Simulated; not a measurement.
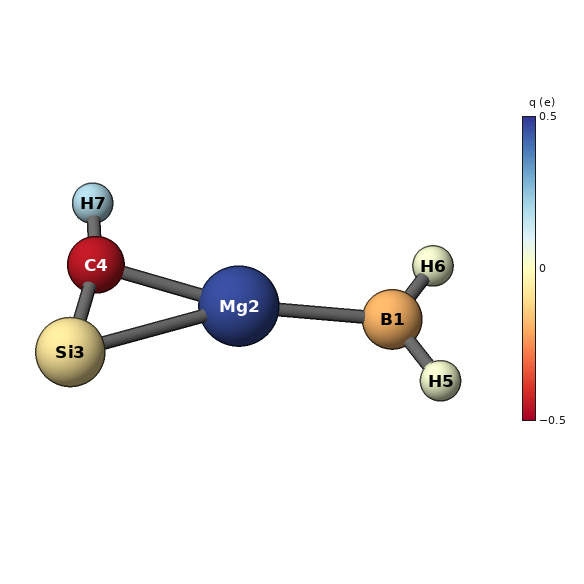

Atoms are coloured by their Mulliken charges. The computed structure is the end point of a PBE0-D4/def2-TZVP optimisation. No frequency run is at hand to confirm it as a minimum. Method: RKS PBE0-D4/def2-TZVP.

Question: Which atom carries the highest charge (most positive or least negative)?

Answer: Mg2 (0.46 e).

Question: And the lowest?

Answer: C4 (−0.44 e).

Give the Mulliken charges atom by atom.

```json
{"atom": "B1", "value (e)": "−0.18"}
{"atom": "Mg2", "value (e)": "0.46"}
{"atom": "Si3", "value (e)": "−0.07"}
{"atom": "C4", "value (e)": "−0.44"}
{"atom": "H5", "value (e)": "0.03"}
{"atom": "H6", "value (e)": "0.03"}
{"atom": "H7", "value (e)": "0.18"}
```

Mulliken values depend strongly on the basis set and can even reverse the polarity of a bond.

Run time: a run of the PBE0-D4/def2-TZVP calculation behind this (7 atoms in its input) took 59 s of wall time on 2 threads of Arm Neoverse V2. The host was shared, and the program was a development build.
